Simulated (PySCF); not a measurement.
## C$_{7}$H$_{6}$O$_{3}$: a changed input and its effect

System: C$_{7}$H$_{6}$O$_{3}$.
Method of run A: GIAO PBE0/6-31G* NMR shielding, non-relativistic, gas phase (PySCF 2.14.0).

The geometry comes from this level: GFN2-xTB. Text and figures count atoms from 1; the logs count them from 0 in places.

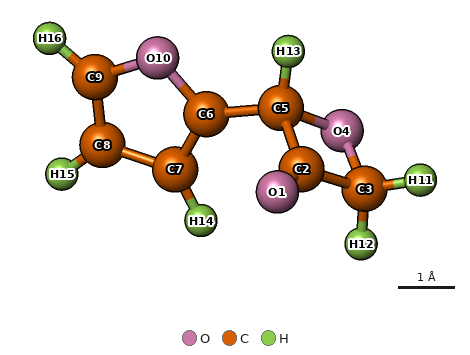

**Figure 1.** The structure as given in the input (ball-and-stick view, seen at a tilt; atoms are numbered from 1 in the order of the input).

### Input, run A
```
{"job": {"kind": "nmr", "xc": "PBE0", "basis": "6-31G*", "pop": false, "scf": {"guess": "sap"}}, "charge": 0, "multiplicity": 1}
O      1.745347     1.973224    -0.940071
C      1.732381     0.828657    -0.613708
C      2.602975    -0.091467     0.206138
O      1.684755    -1.165148    -0.013481
C      0.798268    -0.363344    -0.815223
C     -0.576959    -0.218111    -0.271476
C     -1.023118     0.038115     0.993473
C     -2.434833     0.082297     0.907422
C     -2.736621    -0.142235    -0.399625
O     -1.619615    -0.327906    -1.120624
H      3.593811    -0.292975    -0.210384
H      2.697004     0.172542     1.263082
H      0.745126    -0.718075    -1.851218
H     -0.423474     0.166692     1.870649
H     -3.121859     0.258898     1.708930
H     -3.670786    -0.192220    -0.922845
```

The first line tells a small driver script what to run in PySCF; the rest is the geometry in Å.

Launched with:
```bash
OMP_NUM_THREADS=1 python <driver script> task.json out
```

Hardware: 1 CPU thread, shared host.

### Output (run A)
```
final grid: 144312 points
cycle   1  E = -484.1074509181  dE =  7.382e+00  |g| = 6.053e+00  |ddm| = 3.203e+01
cycle   2  E = -443.2198886015  dE =  4.089e+01  |g| = 1.236e+01  |ddm| = 3.358e+01
cycle   3  E = -493.6668841453  dE = -5.045e+01  |g| = 2.693e+00  |ddm| = 1.154e+01
cycle   4  E = -494.2791695879  dE = -6.123e-01  |g| = 2.059e+00  |ddm| = 3.882e+00
cycle   5  E = -495.3421715071  dE = -1.063e+00  |g| = 4.837e-01  |ddm| = 2.486e+00
cycle   6  E = -495.3650700414  dE = -2.290e-02  |g| = 3.506e-01  |ddm| = 6.798e-01
cycle   7  E = -495.3903676856  dE = -2.530e-02  |g| = 5.681e-02  |ddm| = 3.023e-01
cycle   8  E = -495.3910426164  dE = -6.749e-04  |g| = 1.724e-02  |ddm| = 6.162e-02
cycle   9  E = -495.3910963914  dE = -5.378e-05  |g| = 8.060e-03  |ddm| = 2.050e-02
cycle  10  E = -495.3911084051  dE = -1.201e-05  |g| = 2.774e-03  |ddm| = 8.621e-03
cycle  11  E = -495.3911096913  dE = -1.286e-06  |g| = 1.218e-03  |ddm| = 3.252e-03
cycle  12  E = -495.3911100071  dE = -3.158e-07  |g| = 3.004e-04  |ddm| = 1.258e-03
cycle  13  E = -495.3911100255  dE = -1.834e-08  |g| = 1.048e-04  |ddm| = 3.621e-04
cycle  14  E = -495.3911100280  dE = -2.560e-09  |g| = 3.313e-05  |ddm| = 1.229e-04
cycle  15  E = -495.3911100283  dE = -2.590e-10  |g| = 1.288e-05  |ddm| = 4.491e-05
converged SCF energy = -495.3911100283

GIAO shielding tensors (ppm)
atom      isotropic    diamagn.    paramagn.     s11        s22        s33       span
  0 O     -248.170     397.931    -646.101   -746.797   -326.813    329.100   1075.897
  1 C        2.446     248.964    -246.518    -72.330    -21.282    100.950    173.280
  2 C      110.825     252.819    -141.994     66.304    107.818    158.353     92.050
  3 O      315.708     395.210     -79.502    269.924    293.458    383.741    113.817
  4 C      101.742     250.491    -148.748     59.409    103.563    142.255     82.846
  5 C       54.301     251.705    -197.404     -8.818     55.898    115.823    124.641
  6 C       88.212     263.536    -175.323     12.563     75.815    176.259    163.696
  7 C       87.893     258.635    -170.743     12.688     79.867    171.123    158.435
  8 C       62.067     256.439    -194.372     -7.449     68.924    124.725    132.174
  9 O       65.031     399.215    -334.184    -56.722     -2.683    254.497    311.220
 10 H       27.096      27.865      -0.769     23.849     25.562     31.878      8.029
 11 H       26.952      29.398      -2.446     23.883     24.869     32.103      8.220
 12 H       26.167      30.304      -4.136     22.578     25.662     30.261      7.683
 13 H       25.848      33.466      -7.618     23.290     25.298     28.957      5.667
 14 H       25.988      28.128      -2.140     23.943     26.791     27.229      3.286
 15 H       25.119      27.904      -2.785     22.248     26.031     27.078      4.830
```

The input of run B differs as follows (lines with − go, lines with + come):
```diff
-"basis": "6-31G*"
-"pop": false
-"scf": {"guess": "sap"}
+"basis": "pcSseg-1"
```

Predict how the results change.

The total energy of run B is 28.9 kcal/mol higher, which measures the change of basis and not a stability. The HOMO goes from −6.40 to −6.72 eV. The LUMO goes from −0.85 to −1.16 eV. Of all shieldings, the largest change is that of O1, by −64.1 ppm. The SCF takes 14 iterations against 15. The basis functions go from 152 to 200.

### Output (run B)
```
coarse grid: 14584 points
cycle   1  E = -495.0686897161  dE =  2.216e+00  |g| = 9.803e-01  |ddm| = 3.913e+00
cycle   2  E = -494.5407666926  dE =  5.279e-01  |g| = 1.943e+00  |ddm| = 2.486e+00
cycle   3  E = -495.2432419931  dE = -7.025e-01  |g| = 2.237e-01  |ddm| = 1.816e+00
cycle   4  E = -495.2513769060  dE = -8.135e-03  |g| = 1.130e-01  |ddm| = 2.704e-01
cycle   5  E = -495.2535667294  dE = -2.190e-03  |g| = 2.275e-02  |ddm| = 9.743e-02
cycle   6  E = -495.2536687710  dE = -1.020e-04  |g| = 7.016e-03  |ddm| = 2.419e-02
cycle   7  E = -495.2536774179  dE = -8.647e-06  |g| = 2.138e-03  |ddm| = 6.190e-03
final grid: 144312 points
cycle   8  E = -495.3450508529  dE = -6.099e-06  |g| = 1.860e-02  |ddm| = 4.047e-02
cycle   9  E = -495.3448956940  dE =  1.552e-04  |g| = 3.465e-02  |ddm| = 3.647e-02
cycle  10  E = -495.3451113825  dE = -2.157e-04  |g| = 3.116e-03  |ddm| = 2.492e-02
cycle  11  E = -495.3451132021  dE = -1.820e-06  |g| = 4.785e-04  |ddm| = 2.624e-03
cycle  12  E = -495.3451132427  dE = -4.056e-08  |g| = 1.644e-04  |ddm| = 5.743e-04
cycle  13  E = -495.3451132479  dE = -5.204e-09  |g| = 6.434e-05  |ddm| = 1.826e-04
cycle  14  E = -495.3451132487  dE = -8.225e-10  |g| = 1.938e-05  |ddm| = 6.650e-05
converged SCF energy = -495.3451132487

GIAO shielding tensors (ppm)
atom      isotropic    diamagn.    paramagn.     s11        s22        s33       span
  0 O     -312.313     398.324    -710.637   -843.922   -398.679    305.660   1149.582
  1 C      -22.168     250.077    -272.246   -108.291    -41.372     83.158    191.449
  2 C       94.535     253.676    -159.141     47.175     92.463    143.968     96.793
  3 O      304.924     397.334     -92.410    251.722    286.459    376.591    124.869
  4 C       85.693     248.491    -162.798     41.110     88.918    127.052     85.942
  5 C       30.504     256.312    -225.808    -40.956     33.020     99.446    140.402
  6 C       68.840     252.594    -183.754    -17.822     57.426    166.915    184.737
  7 C       68.082     256.972    -188.891    -19.809     62.622    161.432    181.241
  8 C       39.777     250.413    -210.637    -38.680     48.676    109.334    148.013
  9 O       28.941     397.904    -368.963   -105.036    -46.689    238.548    343.584
 10 H       26.161      27.391      -1.229     22.981     24.546     30.957      7.976
 11 H       26.114      29.519      -3.405     23.125     23.924     31.293      8.168
 12 H       25.325      29.832      -4.507     21.516     25.093     29.366      7.850
 13 H       24.860      33.472      -8.612     22.326     24.281     27.973      5.647
 14 H       24.922      30.823      -5.902     23.020     25.640     26.105      3.085
 15 H       24.204      29.141      -4.937     21.267     25.277     26.067      4.800
```

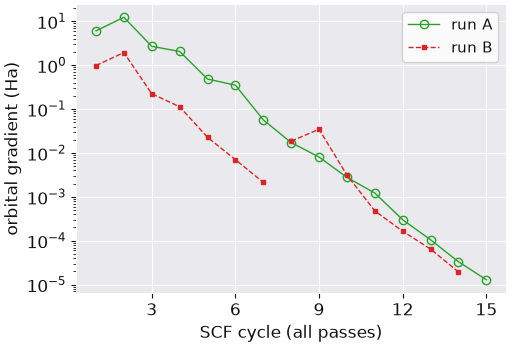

**Figure 2.** Convergence of the two runs: orbital gradient against the SCF cycle. A break in a curve parts two SCF passes (coarse and final grid). Run A takes 15 cycles in all, and run B takes 14.

### The two runs side by side

```csv
quantity,run A,run B
outcome,converged,converged
total energy (hartree),−495.391110,−495.345113
HOMO (eV),−6.40,−6.72
LUMO (eV),−0.85,−1.16
dipole moment (D),1.18,1.17
shielding of O1 (ppm),−248.2,−312.3
shielding of C2 (ppm),2.4,−22.2
shielding of C6 (ppm),54.3,30.5
shielding of C7 (ppm),88.2,68.8
shielding of C8 (ppm),87.9,68.1
shielding of C9 (ppm),62.1,39.8
shielding of O10 (ppm),65.0,28.9
SCF iterations,15,14
basis functions,152,200
wall time (shared host),26 s,32 s
```

Hardware for the timed runs behind this: one thread of Arm Neoverse V1. The machines were shared with other jobs.
